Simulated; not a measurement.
# Random alloy of the monoclinic HfO2-TiO2 line, x = 0.3125 (96 atoms): from LDA to hybrid functionals, part 3 of 3

Aim: see how levels and forces of random alloy of the monoclinic HfO2-TiO2 line, x = 0.3125 (96 atoms) change from semilocal to hybrid functionals, and at what cost.

Kohn-Sham DFT, PBE, PAW (set soft_2), plane waves.

The cell: 22 Hf, 64 O and 10 Ti. The host structure and its lattice constant were typed by rule, without a check against the phase diagram. Sampling is at Γ alone, for a cell whose shortest periodic width is 10 Å. Spin–orbit coupling is left out.

So far. Step 6 (Functional PBEsol): Forces differ from the reference by 50 meV/Å r.m.s., 6.8 % of their size; the pressure by -7.5 GPa and the gap by -0.022 eV. Step 7 (A changed input): The fault in the input: no occupation method (scf.occupations.method removed and scf.occupations.width removed). The fix is to set scf.occupations.method back to "fermi_dirac" and set scf.occupations.width back to 0.025.

**9. What the reference run shows**

With the settings judged, the reference run is read for its physics.

Neighbours are counted within 2.82 Å (O-Hf), 2.64 Å (O-Ti).

Length of the force by element and coordination:

```csv
element,coordination,atoms,mean length of the force (eV/Å),spread,least,most
Hf,all,22,1.13,0.430,0.303,1.95
O,all,64,1.20,0.600,0.211,2.60
O,3,32,1.46,0.671,0.211,2.60
O,4,32,0.934,0.365,0.228,1.67
Ti,all,10,0.826,0.290,0.229,1.34
```

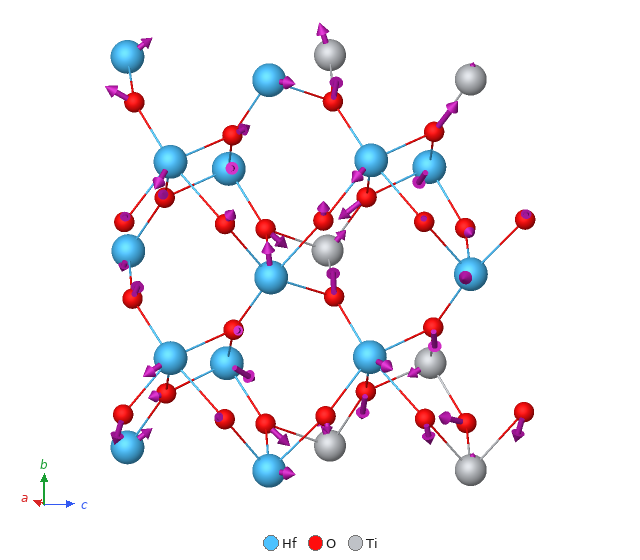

Forces as arrows; the longest in the cell is 2.60 eV/Å. Drawn is a slice 4 Å thick, seen along the normal of the bc plane.

Löwdin charges by element and coordination (they lack the spilled electrons, 0.030 e an atom on average):

```csv
element,coordination,atoms,mean charge (e),spread,least,most
Hf,all,22,1.39,0.0078,1.38,1.41
O,all,64,-0.654,0.0265,-0.696,-0.610
O,3,32,-0.629,0.0083,-0.643,-0.610
O,4,32,-0.680,0.0079,-0.696,-0.664
Ti,all,10,1.42,0.0042,1.41,1.43
```

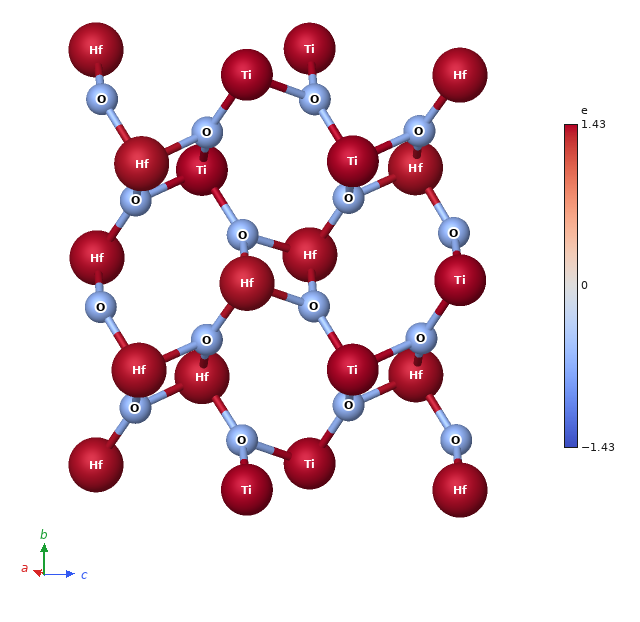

Atoms coloured by Löwdin charge. Drawn is a stretch of 9 Å of the 10 Å that the cell measures along c and a slice 4 Å thick, seen along the normal of the bc plane.

States in the cell by windows of 1 eV, zero at the Fermi level; the larger projections on atomic orbitals stand beside the total:

```csv
from (eV),to (eV),total,O p,Hf d,Ti d
-10,-7,0.0,0.0,0.0,0.0
-7,-6,16.5,11.5,3.1,0.5
-6,-5,80.3,57.2,14.3,4.8
-5,-4,66.1,50.1,7.5,4.7
-4,-3,80.2,66.0,6.2,4.4
-3,-2,90.4,78.5,5.0,4.1
-2,-1,50.5,46.8,1.3,1.3
-1,0,0.0,0.0,0.0,0.0
0,1,0.4,0.0,0.0,0.4
1,2,44.5,5.4,1.2,36.7
2,3,29.3,4.9,1.7,20.8
3,4,34.6,6.7,10.2,15.5
4,5,44.0,6.4,32.6,2.2
```

The curve was stored every 0.10 eV, coarse against its broadening of 0.08 eV, so these counts are rough.

Between -26 and -10 eV lie 436 more states.

The stored curve holds about 820 of the 1076 electrons; the rest, give or take the few that broadening carries across the Fermi level, lie in deeper levels below its range.

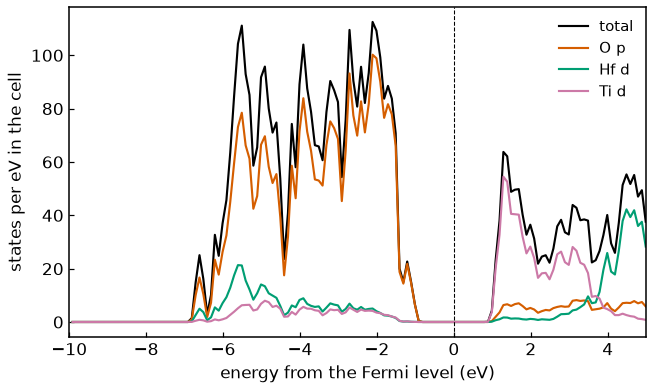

Total and projected density of states, with the broadening of the input.

The levels nearest the highest filled one (over half full), pooled over k-points and spins:

```csv
level less the highest filled one (eV),occupation
-0.441,2
-0.410,2
-0.390,2
-0.183,2
-0.134,2
0,2
2.17,0
2.22,0
2.31,0
2.35,0
2.36,0
2.40,0
```

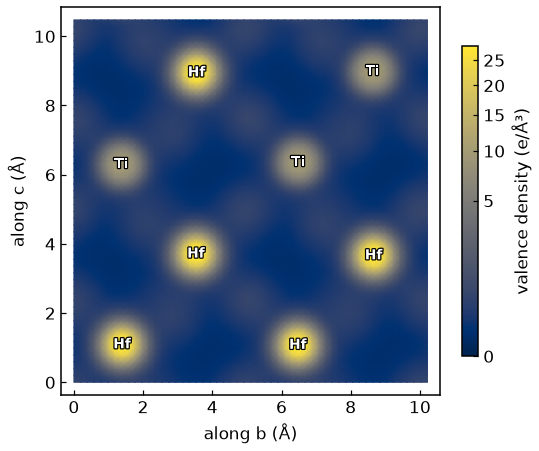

Valence density in the bc plane at fractional x = 0.135, with atoms of Hf and Ti within 0.2 Å of it. It is the smooth field of the valence electrons, not physical close to the nuclei. The map starts off the cell's origin, so that atoms lie inside it. The colour scale is stretched toward low values.

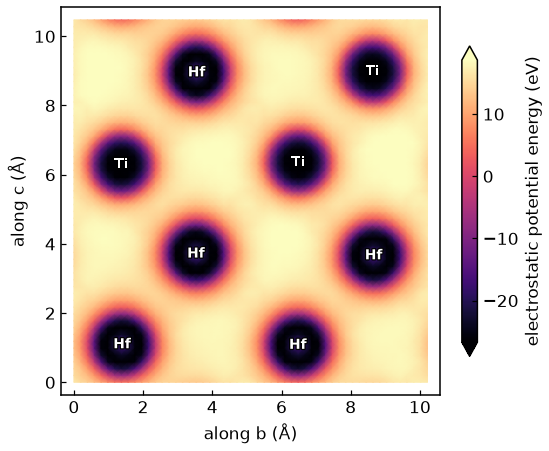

Electrostatic potential energy in the bc plane at fractional x = 0.135, with atoms of Hf and Ti within 0.2 Å of it. With pseudopotentials it is smooth inside the atoms' cores, unlike the true potential. The map starts off the cell's origin, so that atoms lie inside it.

Mean Löwdin charges: Hf +1.39, O -0.65, Ti +1.42 e. The largest share in the top eV of filled states is O p (93 % of the projected weight), and in the lowest eV of empty states Ti d (83 % of the projected weight).

**10. Structure statistics**

These statistics describe the geometry on which the runs were made.

Density 8.44 g/cm³, 11.12 Å³ an atom.

g(r), total and by pair (bins of 0.2 Å):

```csv
r (Å),total,O-O,O-Hf,O-Ti,Hf-Hf,Hf-Ti,Ti-Ti
1.90,0.40,0.00,0.85,1.02,0.00,0.00,0.00
2.10,3.29,0.00,7.48,7.25,0.00,0.00,0.00
2.30,0.93,0.00,2.06,2.14,0.00,0.00,0.00
2.50,1.05,2.36,0.00,0.00,0.00,0.00,0.00
2.70,1.07,2.41,0.00,0.00,0.00,0.00,0.00
2.90,1.23,2.75,0.00,0.00,0.00,0.00,0.00
3.10,0.13,0.29,0.00,0.00,0.00,0.00,0.00
3.30,0.68,0.42,0.00,0.00,5.17,4.16,2.28
3.50,1.14,1.11,0.56,0.54,3.21,3.23,7.12
3.70,1.13,0.75,1.75,1.79,0.00,0.14,0.00
3.90,1.55,1.32,1.33,1.35,3.46,2.92,4.44
4.10,0.83,1.18,0.69,0.62,0.22,0.00,0.00
4.30,0.99,0.14,2.07,2.15,0.00,0.00,0.00
4.50,1.21,0.67,1.89,1.86,0.70,0.58,0.85
4.70,0.73,0.99,0.66,0.62,0.00,0.00,0.00
4.90,0.72,0.27,1.34,1.38,0.00,0.00,0.00
5.10,1.06,1.57,0.28,0.25,2.04,2.31,1.96
5.30,1.44,2.12,0.90,0.95,0.77,1.19,0.00
5.50,0.82,0.89,0.98,0.90,0.00,0.00,0.00
5.70,1.17,0.99,1.09,1.12,2.04,2.59,1.04
5.90,0.66,0.69,0.65,0.63,0.56,0.68,0.74
6.10,0.99,1.24,0.72,0.75,0.90,1.35,0.69
6.30,0.97,1.34,0.52,0.55,1.29,1.46,0.65
6.50,1.03,0.53,1.38,1.34,1.68,1.61,1.83
6.70,1.21,1.06,1.36,1.42,0.98,1.33,0.57
6.90,0.75,0.32,1.37,1.30,0.08,0.00,0.18
7.10,0.93,1.01,0.79,0.77,1.20,1.25,1.16
7.30,1.13,1.27,0.89,0.88,1.56,1.64,1.45
```

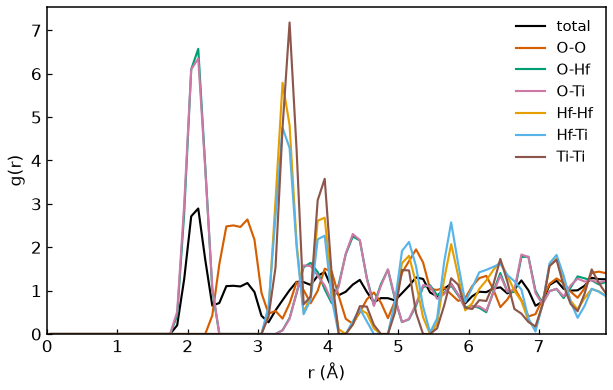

Pair distribution functions, lightly smoothed.

Bonds by pair of elements; cutoffs follow the first minimum of g(r), held within bounds set by covalent radii, and pairs that aren't listed don't count as bonded:

```csv
pair A-B,cutoff (Å),bonds,mean length (Å),spread (Å),shortest (Å),B about A,A about B
O-Hf,2.82,154,2.12,0.079,1.97,2.41,7
O-Ti,2.64,70,2.12,0.08,1.98,1.09,7
```

How many atoms have how many bonded neighbours:

```csv
element,mean,3,4,7
Hf,7,0,0,22
O,3.5,32,32,0
Ti,7,0,0,10
```

First main peaks of g(r), for some of the pairs, lie near 2.11 Å (O-Hf), 2.11 Å (O-Ti), 3.39 Å (Hf-Hf), 3.39 Å (Hf-Ti) and 3.43 Å (Ti-Ti). Counting bonds as in the table, all Hf atoms have 7, 50 % of O atoms have 3 and as many 4 and all Ti atoms have 7 bonded neighbours.

A closer look about O66, which bears the longest force: 13 atoms, nearest first, numbered in the order of the input, with positions taken from that point.

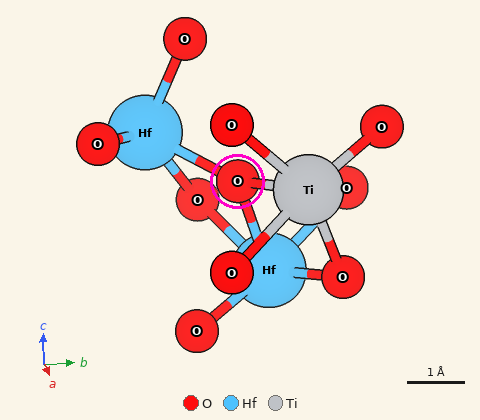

The atoms of the table, within 3.0 Å (arrows a, b, c point along x, y, z); some may hide others; the central atom is ringed.

```csv
atom,x,y,z,distance (Å),bonds,Löwdin charge (e),Fx,Fy,Fz (eV/Å)
O66,0.00,0.00,0.00,0.00,3,-0.62,2.31,1.08,0.50
Hf62,-1.08,-1.51,0.70,1.98,7,1.39,-1.21,-0.35,0.52
Ti37,1.75,1.05,0.25,2.05,7,1.43,-0.20,0.59,0.49
Hf51,-0.68,0.59,-1.85,2.06,7,1.38,-0.41,1.31,-0.25
O60,-2.24,-0.46,-0.91,2.46,4,-0.67,-0.32,-0.24,-0.09
O32,1.04,1.71,-1.59,2.55,3,-0.63,0.03,-0.76,0.87
O67,-0.39,-0.83,2.57,2.72,3,-0.63,1.64,-1.22,0.48
O55,0.47,-0.86,-2.58,2.76,3,-0.63,0.45,-0.08,0.31
O41,0.61,2.53,1.02,2.79,3,-0.64,0.28,-0.91,-1.12
O17,0.61,-2.55,1.00,2.81,3,-0.62,1.48,-1.33,0.17
O94,-1.72,2.15,-0.70,2.84,4,-0.68,-0.48,0.75,-0.11
O21,2.38,-0.37,1.69,2.94,4,-0.69,0.17,0.08,-0.48
O12,2.81,-0.49,-0.90,2.99,4,-0.69,-0.16,0.66,1.04
```

The column of bonds counts only the pairs O-Hf within 2.82 Å, O-Ti within 2.64 Å; other neighbours, such as metal atoms beside each other in a compound, aren't counted, and periodic images can show an atom twice.

**11. Results**

* free energy per atom: -4243.0802 eV/atom
* density: 8.444 g/cm³
* pressure: 4.209 GPa
* r.m.s. force component: 0.7323 eV/Å
* gap (highest filled to lowest empty level): 2.175 eV
* wall time of the 5 DFT runs: 11 min

In order of size, the gap is 2.10 eV (LDA), 2.15 eV (PBEsol), 2.17 eV (PBE), 2.49 eV (r2SCAN) and 3.66 eV (HSE06). Among the changes of functional, dispersion, potentials or spin set against this reference, functional HSE06 moves the forces most, by 109 meV/Å r.m.s. (15 %). The gap changes by +1.48 eV with HSE06.

Between filled and empty levels lie 2.17 eV at Γ alone; the mesh holds the band edges only if they fold onto it, so the gap at this level can be narrower or closed. Counting bonds as in the table, all Hf atoms have 7, 50 % of O atoms have 3 and as many 4 and all Ti atoms have 7 bonded neighbours.

Caveats: The geometry was built by rule, was displaced at random and isn't relaxed at this level: its force components are 0.73 eV/Å r.m.s. The pressure of 4.2 GPa belongs to a cell and atoms that aren't relaxed at this level.

Wall times in the study that this comes from, which may hold more runs than are used here (Hf11Ti5O32, 96 atoms), all on 4 threads of AMD EPYC 7B13 (Zen 3), shared host:

| run | level | k-mesh | cutoff | wall time |
| --- | --- | --- | --- | --- |
| SCF and DOS | PBE | 1×1×1 | 420 eV | 34 s |
| SCF and DOS | HSE06 | 1×1×1 | 420 eV | 9 min |
| SCF and DOS | r2SCAN | 1×1×1 | 500 eV | 52 s |
| SCF and DOS | LDA | 1×1×1 | 420 eV | 30 s |
| SCF and DOS | PBEsol | 1×1×1 | 420 eV | 30 s |
| SCF (ended with an error) | PBE | – | – | 0.03 s |

[Logs are printed without paths, hosts, clocks, repeated set-up lines and the standing remarks that a program may print on its own settings, such as how far it seeks lower states.]

[Hosts, paths, dates, database ids (printed as entryN), source tags and the programs' standing remarks are cut or masked in the printed files.]
